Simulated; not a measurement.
# Calculations on BSiAsH5OF

Part 1: Relaxation

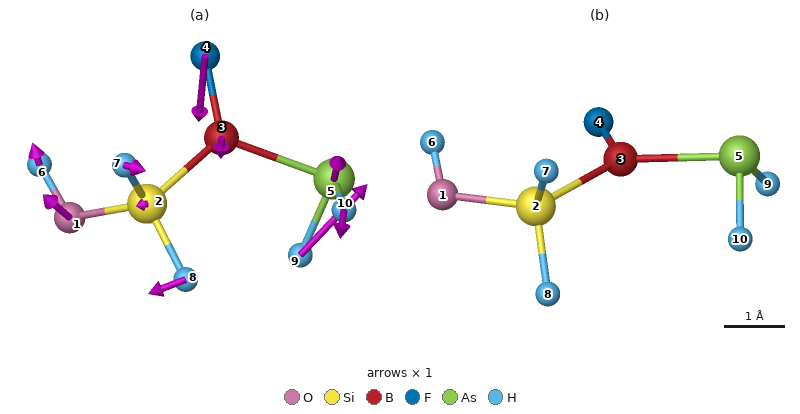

The structure of BSiAsH5OF before (left) and after (right) a relaxation, at one scale. The purple arrows give the displacements, at their true length.

The picture is a ball-and-stick view, seen at a tilt.

The run was meant to prepare an end point of a later path (hydrogen shift) calculation, from a guessed geometry; whether the relaxed structure still is that end point isn't judged here.

All numbers below come from an electronic-structure code, RKS revPBE/def2-SVP.

The input:
```yaml
crystal:
  periodic: [false, false, false]
  atoms:
    - { symbol: O, position_ang: [-2.0795, 0.69, -0.4919] }
    - { symbol: Si, position_ang: [-0.9854, -0.3031, 0.2439] }
    - { symbol: B, position_ang: [0.698, 0.6067, 0.3522] }
    - { symbol: F, position_ang: [0.9158, 1.85, 1.104] }
    - { symbol: As, position_ang: [2.3732, -0.1852, -0.5764] }
    - { symbol: H, position_ang: [-2.2913, 1.4666, 0.1596] }
    - { symbol: H, position_ang: [-1.4175, -0.654, 1.5984] }
    - { symbol: H, position_ang: [-0.7913, -1.5055, -0.5648] }
    - { symbol: H, position_ang: [1.5836, -0.4085, -1.8424] }
    - { symbol: H, position_ang: [2.0774, -1.6083, 0.0203] }
basis:
  gaussian: { orbitals: def2-SVP }
hamiltonian:
  xc: revpbe
relax:
  f_tol: 0.02
  max_steps: 50
output:
  orbitals: {}
```

Command:
```bash
dft run input.yaml --threads 2 --pin off --max-ram 3072MiB --backend cpu --events-out ev --progress --plain --runs-dir out
```

Question: Describe what moved and what it gained.

Answer: After 20 geometry steps the energy has fallen by 19.9 kcal/mol. The largest force component goes from 3.3 to 0.012 eV/Å. H9 moves most after the best rigid fit: 1.67 Å. By element the largest moves are H 1.67 Å, F 1.47 Å, As 0.78 Å, O 0.76 Å, B 0.43 Å, Si 0.21 Å. Among the contacts that change: Si2–B3 1.917 → 2.056 Å, B3–F4 1.469 → 1.348 Å, O1–H6 1.036 → 0.973 Å, Si2–H7 1.464 → 1.517 Å. Bond angles that change, for instance: Si2–O1–H6 107.8° → 113.8°, Si2–B3–F4 124.1° → 119.4°, O1–Si2–B3 108.8° → 113.1°. Among other motions, groups turn about B3–As5 by about 85°, Si2–B3 by about 65°, O1–Si2 by about 25°.

Part 2: Relaxation

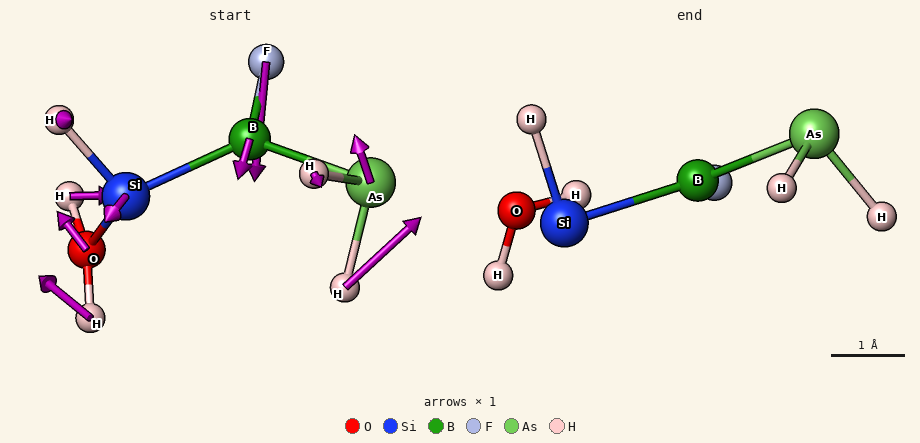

The structure of BSiAsH5OF before (left) and after (right) a relaxation, at one scale. The purple arrows give the displacements, at their true length.

Style: ball-and-stick. Shown at a tilt.

The run was meant to prepare an end point of a later path (hydrogen shift) calculation, from a guessed geometry; whether the relaxed structure still is that end point isn't judged here.

Theory: RKS revPBE/def2-SVP.

Input
```yaml
crystal:
  periodic: [false, false, false]
  atoms:
    - { symbol: O, position_ang: [-2.0795, 0.69, -0.4919] }
    - { symbol: Si, position_ang: [-0.9854, -0.3031, 0.2439] }
    - { symbol: B, position_ang: [0.698, 0.6067, 0.3522] }
    - { symbol: F, position_ang: [0.9158, 1.85, 1.104] }
    - { symbol: As, position_ang: [2.3732, -0.1852, -0.5764] }
    - { symbol: H, position_ang: [-2.2913, 1.4666, 0.1596] }
    - { symbol: H, position_ang: [-1.4175, -0.654, 1.5984] }
    - { symbol: H, position_ang: [-2.20318, 0.18408, -1.33383] }
    - { symbol: H, position_ang: [1.5836, -0.4085, -1.8424] }
    - { symbol: H, position_ang: [2.0774, -1.6083, 0.0203] }
basis:
  gaussian: { orbitals: def2-SVP }
hamiltonian:
  xc: revpbe
relax:
  f_tol: 0.02
  max_steps: 50
output:
  orbitals: {}
```

Command:
```bash
dft run input.yaml --threads 2 --pin off --max-ram 3072MiB --backend cpu --events-out ev --progress --plain --runs-dir out
```

Describe what moved and what it gained.

Answer. After 20 geometry steps the energy has fallen by 313.3 kJ/mol. The largest force component goes from 5.9 to 0.0083 eV/Å. The largest move after the best rigid fit is that of F4, 1.69 Å. By element the largest moves are F 1.69 Å, H 1.44 Å, As 0.74 Å, O 0.71 Å, Si 0.64 Å, B 0.61 Å. Some distances before and after: Si2–H8 2.052 → 2.571 Å, O1–Si2 1.651 → 2.109 Å, Si2–H6 2.201 → 2.531 Å, Si2–B3 1.917 → 2.036 Å. Among the angles between lasting bonds that change: H6–O1–H8 153.2° → 105.1°, B3–Si2–H7 108.7° → 93.8°, Si2–B3–As5 120.2° → 128.1°. Among other motions, groups turn about B3–As5 by about 75°, Si2–B3 by about 45°. The run took 19 s on 2 threads of AMD EPYC 9R45 96-Core Processor (Zen 5), on a shared host, peak memory 0.2 GiB.

Part 3: Path

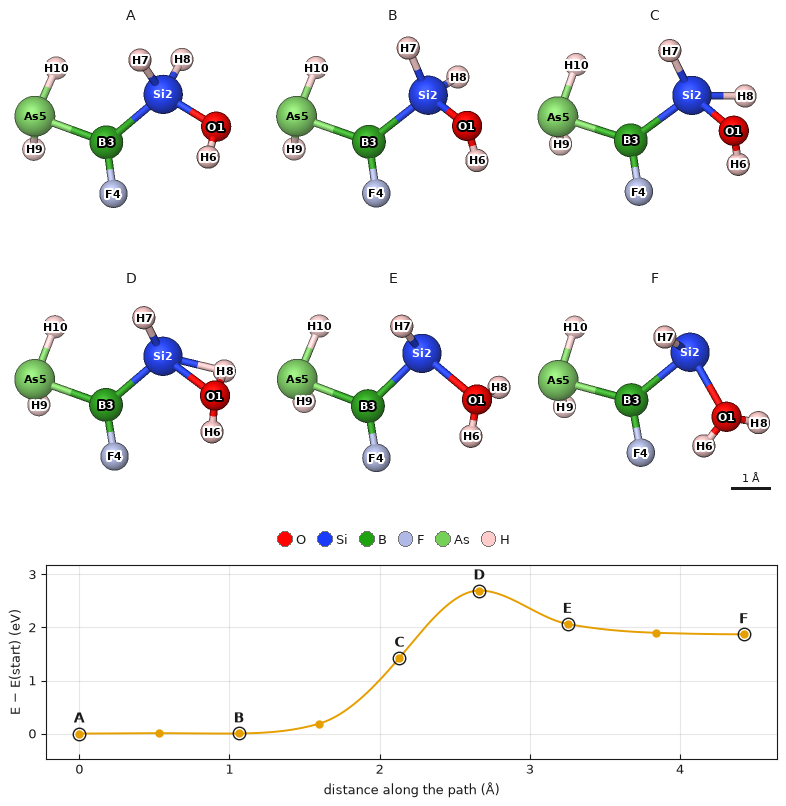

A nudged-elastic-band calculation for BSiAsH$_{5}$OF. Images are numbered from 0 (start) to 8 (end). Frames A to F are images 0, 2, 4, 5, 6, 8. The picture is a ball-and-stick view, seen at a tilt.

Level of theory: RKS revPBE/def2-SVP. Set-up: 7 movable images; climbing image; force threshold 0.03 eV/Å; iteration limit 60; starting path through a guess of the saddle point.

Describe the mechanism and the energy profile.

The highest point, image 5, lies 2.70 eV above the start and 0.83 eV above the end; the end is at +1.87 eV relative to the start. A hydrogen atom shifts from one atom to another. Breaking: Si2–H8 (1.50 → 1.64 at the top → 2.57 Å). Forming: O1–H8 (2.56 → 1.31 at the top → 0.98 Å). The band is converged.
